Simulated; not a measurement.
```sh
dft run in.yaml --threads 2 --pin off --events-out ev --progress --plain --max-ram 4352MiB
```

```yaml
crystal:
  periodic: [false, false, false]
  atoms:
    - {symbol: B, position_ang: [-0.295634, 2.107103, -1.119005]}
    - {symbol: C, position_ang: [-0.275553, 0.938077, -0.279258]}
    - {symbol: Si, position_ang: [-0.599640, -0.126967, 1.006425]}
    - {symbol: C, position_ang: [0.301168, -1.784676, 0.868678]}
    - {symbol: H, position_ang: [0.365902, 2.101213, -2.122912]}
    - {symbol: H, position_ang: [-0.947194, 3.075762, -0.846708]}
    - {symbol: H, position_ang: [1.378247, -1.605436, 0.853824]}
    - {symbol: H, position_ang: [0.020523, -2.271061, -0.067563]}
    - {symbol: H, position_ang: [0.052183, -2.434016, 1.706518]}
basis:
  gaussian: {orbitals: def2-TZVPP}
hamiltonian: {xc: {name: B3LYP}, dispersion: d4}
```

Describe the molecule in this file.

Formula C2H5BSi. This geometry has Cs symmetry. Coordination, clear cases only: 1 B trigonal planar; 1 Si bent; 1 C tetrahedral.

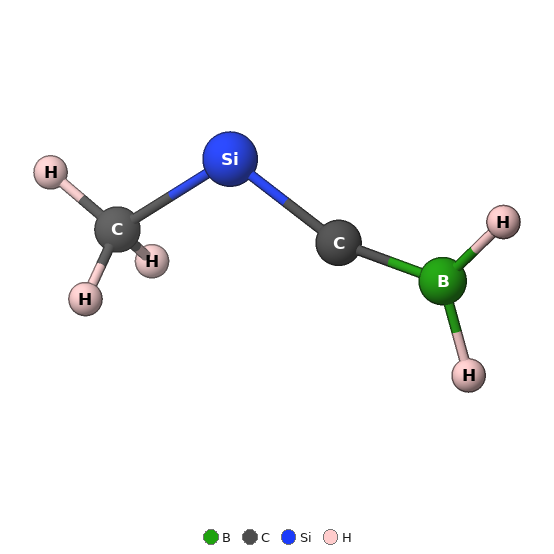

The B3LYP-D4/def2-TZVPP run behind this (9 atoms in its input) needed 2.5 s of wall time on 2 threads of Arm Neoverse V2. The host was shared, and the program was a development build.
